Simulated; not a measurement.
Geometry relaxation of BSiH6

The run: geometry relaxation of BSiH6, multiplicity 2. Method and program: UKS LDA/def2-SVP.

The input holds or restrains some coordinates. It belongs to a series of runs on one base structure; here: pulled along the bonds that form and break, towards end B. Figures and captions count atoms from 1; the log counts them from 0 in places.

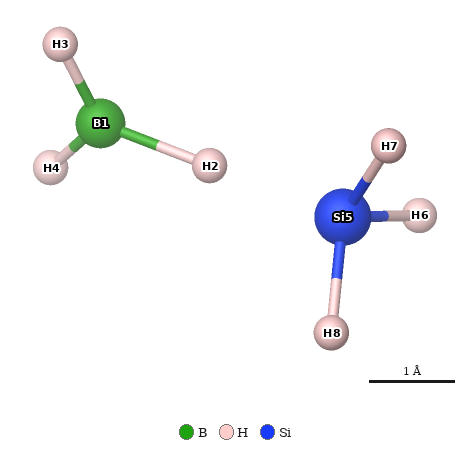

**Figure 1.** The structure as given in the input (ball-and-stick view, seen at a tilt; atoms are numbered from 1 in the order of the input).

## Input
```yaml
crystal:
  periodic: [false, false, false]
  atoms:
    - { symbol: B, position_ang: [0.0, 0.0, 0.0] }
    - { symbol: H, position_ang: [0.0, 0.0, 1.44] }
    - { symbol: H, position_ang: [1.0305, 0.0, -0.595] }
    - { symbol: H, position_ang: [-1.0305, 0.0, -0.595] }
    - { symbol: Si, position_ang: [0.0, 0.0, 3.2] }
    - { symbol: H, position_ang: [-0.7436, -1.1581, 3.6874] }
    - { symbol: H, position_ang: [1.3747, -0.0649, 3.6874] }
    - { symbol: H, position_ang: [-0.6311, 1.223, 3.6874] }
magnetization:
  spin_polarized: true
  initial_magnetization: 1
basis:
  gaussian: { orbitals: def2-SVP }
hamiltonian:
  xc: lda
relax:
  f_tol: 0.15
  max_steps: 25
  restrain:
    - { distance: [1, 4], at: 1.46, k: 30.0 }
    - { distance: [0, 1], at: 2.39, k: 30.0 }
```

Command:
```bash
dft run input.yaml --threads 1 --pin off --max-ram 2048MiB --backend cpu --events-out ev --progress --plain --runs-dir out
```

## Log
```
The last accepted step is kept in [file] (removed where the run ends without a failure and the disk answers)
Engine: dft, aarch64-unknown-linux-gnu
Functional definition: SPW92
  exchange = slater_x
  correlation = pw_c
698 factors; their error is unknown
mean field evaluation 1: about -8601.3609 eV, gradient 1.3e1 eV
mean field evaluation 2: about -8602.1896 eV, gradient 9.5e0 eV
mean field evaluation 4: about -8602.9105 eV, gradient 2.1e0 eV
mean field evaluation 8: about -8601.5357 eV, gradient 9.4e0 eV
mean field evaluation 16: about -8602.9176 eV, gradient 1.3e-1 eV
mean field evaluation 32: about -8602.9177 eV, gradient 1.7e-6 eV
mean field -8602.91776120 eV, -316.1513964571 hartree, gradient 1.3e-5 eV, S^2 0.751694; 3 other end points of the search recorded, 0 dependent functions left out
the calculation of the forces begins
reference -8602.91779457 eV, -316.1513976834 hartree; 13, 12 occupied and 49, 50 virtual orbitals, 698 factors
relax step   1: F+E_penalty+E_count = -8602.91776120 eV  Δ(F+E_penalty+E_count) = +0.000e0 eV  max|allowed force component| = 1.193e0 eV/Å  E_restraint = 14.88750000 eV  max|allowed force component, restraints' pulls added| = 3.631e1 eV/Å  Δτ_max = 0.0000 Å  (109 SCF iters, accepted)
  distance H 1 - Si 4 = 1.7600 Å
  distance B 0 - H 1 = 1.4400 Å
these checks for a lower state are left out or cut short: starts, cluster_reference, orbital_swaps, neighbouring_geometries, increment
698 factors; their error is unknown
mean field -8602.61269855 eV, -316.1401856115 hartree, gradient 6.7e-6 eV, S^2 0.751364; 1 other end points of the search recorded, 0 dependent functions left out
the calculation of the forces begins
reference -8602.61273159 eV, -316.1401868257 hartree; 13, 12 occupied and 49, 50 virtual orbitals, 698 factors
relax step   2: F+E_penalty+E_count = -8602.61269855 eV  Δ(F+E_penalty+E_count) = +3.051e-1 eV  max|allowed force component| = 1.539e0 eV/Å  E_restraint = 5.68024654 eV  max|allowed force component, restraints' pulls added| = 1.983e1 eV/Å  Δτ_max = 0.1949 Å  (55 SCF iters, accepted)
  distance H 1 - Si 4 = 1.5512 Å
  distance B 0 - H 1 = 1.7814 Å
these checks for a lower state are left out or cut short: starts, cluster_reference, orbital_swaps, neighbouring_geometries, increment
698 factors; their error is unknown
mean field evaluation 64: about -8602.4476 eV, gradient 6.5e-5 eV
mean field -8602.44755889 eV, -316.1341168409 hartree, gradient 8.7e-6 eV, S^2 0.751700; 0 other end points of the search recorded, 0 dependent functions left out
the calculation of the forces begins
reference -8602.44759251 eV, -316.1341180763 hartree; 13, 12 occupied and 49, 50 virtual orbitals, 698 factors
relax step   3: F+E_penalty+E_count = -8602.44755889 eV  Δ(F+E_penalty+E_count) = +1.651e-1 eV  max|allowed force component| = 2.557e0 eV/Å  E_restraint = 0.90769192 eV  max|allowed force component, restraints' pulls added| = 6.303e0 eV/Å  Δτ_max = 0.1946 Å  (38 SCF iters, accepted)
  distance H 1 - Si 4 = 1.4158 Å
  distance B 0 - H 1 = 2.1480 Å
these checks for a lower state are left out or cut short: starts, cluster_reference, orbital_swaps, neighbouring_geometries, increment
698 factors; their error is unknown
mean field -8602.65260086 eV, -316.1416519942 hartree, gradient 1.9e-5 eV, S^2 0.751896; 0 other end points of the search recorded, 0 dependent functions left out
the calculation of the forces begins
reference -8602.65263570 eV, -316.1416532745 hartree; 13, 12 occupied and 49, 50 virtual orbitals, 698 factors
relax step   4: F+E_penalty+E_count = -8602.65260086 eV  Δ(F+E_penalty+E_count) = -2.050e-1 eV  max|allowed force component| = 1.653e0 eV/Å  E_restraint = 0.04813687 eV  max|allowed force component, restraints' pulls added| = 1.273e0 eV/Å  Δτ_max = 0.1939 Å  (30 SCF iters, accepted)
  distance H 1 - Si 4 = 1.4483 Å
  distance B 0 - H 1 = 2.3346 Å
these checks for a lower state are left out or cut short: starts, cluster_reference, orbital_swaps, neighbouring_geometries, increment
698 factors; their error is unknown
mean field -8602.74421537 eV, -316.1450187652 hartree, gradient 1.3e-5 eV, S^2 0.751511; 0 other end points of the search recorded, 0 dependent functions left out
the calculation of the forces begins
reference -8602.74424934 eV, -316.1450200137 hartree; 13, 12 occupied and 49, 50 virtual orbitals, 698 factors
relax step   5: F+E_penalty+E_count = -8602.74421537 eV  Δ(F+E_penalty+E_count) = -9.161e-2 eV  max|allowed force component| = 1.123e0 eV/Å  E_restraint = 0.00325004 eV  max|allowed force component, restraints' pulls added| = 1.372e0 eV/Å  Δτ_max = 0.1946 Å  (27 SCF iters, accepted)
  distance H 1 - Si 4 = 1.4652 Å
  distance B 0 - H 1 = 2.4038 Å
these checks for a lower state are left out or cut short: starts, cluster_reference, orbital_swaps, neighbouring_geometries, increment
698 factors; their error is unknown
mean field -8602.75681875 eV, -316.1454819309 hartree, gradient 9.4e-6 eV, S^2 0.751557; 0 other end points of the search recorded, 0 dependent functions left out
the calculation of the forces begins
reference -8602.75685350 eV, -316.1454832079 hartree; 13, 12 occupied and 49, 50 virtual orbitals, 698 factors
relax step   6: F+E_penalty+E_count = -8602.75681875 eV  Δ(F+E_penalty+E_count) = -1.260e-2 eV  max|allowed force component| = 6.966e-1 eV/Å  E_restraint = 0.04462549 eV  max|allowed force component, restraints' pulls added| = 1.748e0 eV/Å  Δτ_max = 0.1766 Å  (29 SCF iters, rejected (line search))
  distance H 1 - Si 4 = 1.5055 Å
  distance B 0 - H 1 = 2.3599 Å
these checks for a lower state are left out or cut short: starts, cluster_reference, orbital_swaps, neighbouring_geometries, increment
698 factors; their error is unknown
mean field evaluation 96: about -8602.8044 eV, gradient 1.2e0 eV
mean field -8602.77969740 eV, -316.1463227058 hartree, gradient 2.1e-5 eV, S^2 0.751517; 0 other end points of the search recorded, 0 dependent functions left out
the calculation of the forces begins
reference -8602.77973141 eV, -316.1463239556 hartree; 13, 12 occupied and 49, 50 virtual orbitals, 698 factors
relax step   7: F+E_penalty+E_count = -8602.77969740 eV  Δ(F+E_penalty+E_count) = -3.548e-2 eV  max|allowed force component| = 8.982e-1 eV/Å  E_restraint = 0.00765696 eV  max|allowed force component, restraints' pulls added| = 6.090e-2 eV/Å  Δτ_max = 0.0500 Å  (24 SCF iters, accepted)
  distance H 1 - Si 4 = 1.4793 Å
  distance B 0 - H 1 = 2.3782 Å
```

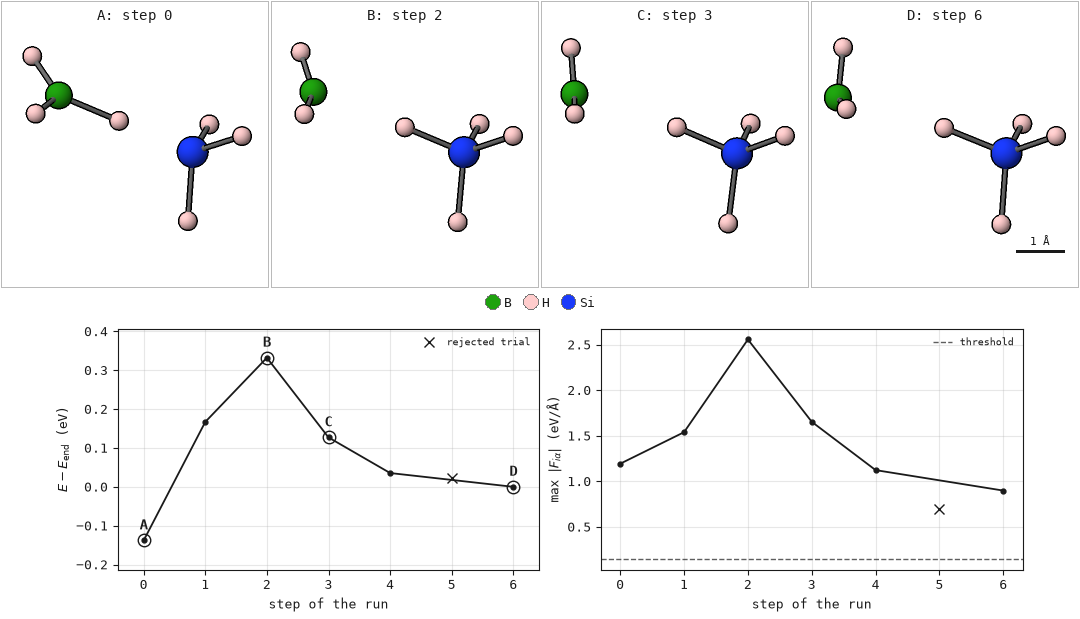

**Figure 2.** Frames of the restrained relaxation (ball-and-stick view, seen at a tilt) above the curves, on which the letters mark them (the first geometry is step 0 here and step 1 in the log).

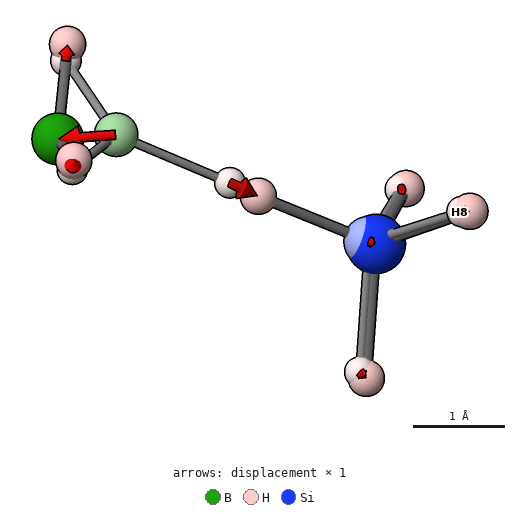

**Figure 3.** Start (faint) and end (solid) with the displacements as red arrows, at true length (ball-and-stick view, seen at a tilt). The two geometries are laid on each other by the best rigid fit. The atom that moves furthest after the best rigid fit is B1 (0.65 Å). Largest moves by element: B 0.65 Å, H 0.37 Å, Si 0.08 Å. Distances before and after: B1–H2 1.440 → 2.378 Å, H2–Si5 1.760 → 1.479 Å, Si5–H6 1.460 → 1.501 Å, B1–H3 1.190 → 1.216 Å. Among the angles that change: H3–B1–H4 120.0° → 129.6°. The energy rises by 0.138 eV in 6 geometry steps. The largest force component goes from 1.2 to 0.9 eV/Å. The line search rejected the trial step at point 5 (counted from 0) and went back. (Atoms are counted from 1 in the order of the input.)

```
698 factors; their error is unknown
mean field -8602.77969740 eV, -316.1463227058 hartree, gradient 2.1e-5 eV, S^2 0.751517; 2 other end points of the search recorded, 0 dependent functions left out
the calculation of the forces begins
reference -8602.77973141 eV, -316.1463239556 hartree; 13, 12 occupied and 49, 50 virtual orbitals, 698 factors
Total energy: -8602.77973141 eV, -316.1463239556 hartree
Atom 0 at     0.003679    -0.343580    -0.549767 Å, force    -0.005889     0.002640     0.367098 eV/Å
Atom 1 at    -0.012298    -0.009527     1.804782 Å, force    -0.003487    -0.054100    -0.898206 eV/Å
Atom 2 at     1.103007     0.164082    -0.657519 Å, force     0.060904     0.025448    -0.011870 eV/Å
Atom 3 at    -1.097103     0.160498    -0.662347 Å, force    -0.055811     0.021940    -0.012391 eV/Å
Atom 4 at    -0.001736     0.003391     3.283943 Å, force     0.002162     0.006171     0.530001 eV/Å
Atom 5 at    -0.768769    -1.188045     3.779336 Å, force    -0.008211    -0.015602     0.008819 eV/Å
Atom 6 at     1.422773    -0.059354     3.754611 Å, force     0.017216    -0.002322     0.006875 eV/Å
Atom 7 at    -0.649553     1.272534     3.759160 Å, force    -0.006883     0.015826     0.009673 eV/Å
Dipole moment:    -0.000401     0.120138     0.156343 e Å
```

## Trajectory as extended XYZ (Å, eV, eV/Å), 7 frames, from step=1 to step=7
```
8
Properties=species:S:1:pos:R:3:forces:R:3 step=1 energy=-8602.91776
B     0.0000    0.0000    0.0000   -0.0012  -0.7610   0.8271
H     0.0000    0.0000    1.4400    0.0001  -0.2435  -1.1931
H     1.0305    0.0000   -0.5950    0.7445   0.3450  -0.1241
H    -1.0305    0.0000   -0.5950   -0.7452   0.3444  -0.1238
Si    0.0000    0.0000    3.2000    0.0152   0.3548  -0.0935
H    -0.7436   -1.1581    3.6874   -0.4692  -0.7352   0.1427
H     1.3747   -0.0649    3.6874    0.8516  -0.0519   0.2306
H    -0.6311    1.2230    3.6874   -0.3958   0.7475   0.3340
8
Properties=species:S:1:pos:R:3:forces:R:3 step=2 energy=-8602.61270
B     0.0000   -0.0103   -0.1466    0.0006  -1.2866   1.4738
H     0.0000   -0.0034    1.6348    0.0004  -0.0573  -1.1674
H     1.0545    0.0047   -0.6143    1.5384   0.5528  -0.5493
H    -1.0546    0.0047   -0.6143   -1.5391   0.5524  -0.5493
Si    0.0001    0.0036    3.1861    0.0035   0.1864   0.3223
H    -0.7475   -1.1642    3.6873   -0.3115  -0.4809   0.0681
H     1.3824   -0.0653    3.6888    0.5999  -0.0285   0.1508
H    -0.6350    1.2303    3.6904   -0.2922   0.5618   0.2510
8
Properties=species:S:1:pos:R:3:forces:R:3 step=3 energy=-8602.44756
B     0.0000   -0.0675   -0.3326    0.0008  -1.2759   0.9525
H     0.0000    0.0042    1.8143    0.0004  -0.0137  -2.5569
H     1.1106    0.0273   -0.6444    1.3020   0.5870  -0.3487
H    -1.1106    0.0273   -0.6444   -1.3011   0.5863  -0.3482
Si    0.0001    0.0058    3.2301   -0.0031   0.0328   1.6473
H    -0.7553   -1.1761    3.6925   -0.2515  -0.3806   0.1613
H     1.3976   -0.0659    3.6961    0.4947  -0.0140   0.2118
H    -0.6424    1.2449    3.7006   -0.2423   0.4781   0.2809
8
Properties=species:S:1:pos:R:3:forces:R:3 step=4 energy=-8602.65260
B     0.0001   -0.2014   -0.4729    0.0018  -0.5244   0.3820
H     0.0000    0.0232    1.8509   -0.0003  -0.0362  -1.6531
H     1.1760    0.0823   -0.6651   -0.3953   0.2632  -0.0103
H    -1.1759    0.0822   -0.6651    0.3959   0.2619  -0.0099
Si   -0.0001    0.0082    3.2991   -0.0034  -0.0304   0.6453
H    -0.7690   -1.1972    3.7130   -0.1110  -0.1599   0.1816
H     1.4241   -0.0670    3.7209    0.2212   0.0014   0.2099
H    -0.6552    1.2697    3.7315   -0.1089   0.2243   0.2545
8
Properties=species:S:1:pos:R:3:forces:R:3 step=5 energy=-8602.74422
B     0.0006   -0.3721   -0.5664    0.0026   0.4922   0.3288
H    -0.0007    0.0390    1.8019   -0.0023  -0.0300  -1.1229
H     1.1276    0.1546   -0.6251   -0.5169  -0.2157  -0.0054
H    -1.1268    0.1535   -0.6245    0.5152  -0.2156  -0.0059
Si   -0.0006    0.0122    3.2669    0.0004  -0.0289   0.8734
H    -0.7702   -1.1951    3.7336    0.0284   0.0500  -0.0186
H     1.4243   -0.0640    3.7502   -0.0603   0.0069  -0.0224
H    -0.6542    1.2718    3.7756    0.0329  -0.0589  -0.0270
8
Properties=species:S:1:pos:R:3:forces:R:3 step=6 energy=-8602.75682 accepted=F
B     0.0014   -0.3308   -0.5140    0.0016   0.6966  -0.1353
H    -0.0019   -0.0665    1.8311   -0.0016  -0.0008  -0.5129
H     1.1106    0.1788   -0.7992   -0.5426  -0.3364   0.2444
H    -1.1095    0.1755   -0.7981    0.5415  -0.3346   0.2431
Si   -0.0007    0.0004    3.3350   -0.0041   0.0398   0.1959
H    -0.7738   -1.1855    3.8380    0.0098  -0.0009   0.0278
H     1.4228   -0.0500    3.8178   -0.0176  -0.0180  -0.0086
H    -0.6489    1.2781    3.8016    0.0129  -0.0457  -0.0544
8
Properties=species:S:1:pos:R:3:forces:R:3 step=7 energy=-8602.77970
B     0.0037   -0.3436   -0.5498   -0.0059   0.0026   0.3671
H    -0.0123   -0.0095    1.8048   -0.0035  -0.0541  -0.8982
H     1.1030    0.1641   -0.6575    0.0609   0.0254  -0.0119
H    -1.0971    0.1605   -0.6623   -0.0558   0.0219  -0.0124
Si   -0.0017    0.0034    3.2839    0.0022   0.0062   0.5300
H    -0.7688   -1.1880    3.7793   -0.0082  -0.0156   0.0088
H     1.4228   -0.0594    3.7546    0.0172  -0.0023   0.0069
H    -0.6496    1.2725    3.7592   -0.0069   0.0158   0.0097
```

## Results in brief

| quantity | value |
| --- | --- |
| outcome | converged under the restraints of the input |
| total energy | −8602.7797 eV |
| mean-field energy | −8602.7797 eV |
| ⟨S²⟩ | 0.752 |
| largest force (length of the vector) at the end, held atoms and coordinates included | 0.900 eV/Å |
| hardware | 1 thread of Arm Neoverse V1, 24 GiB of memory available, shared host |
| wall time | 11 s |
| peak memory | 0.12 GiB |
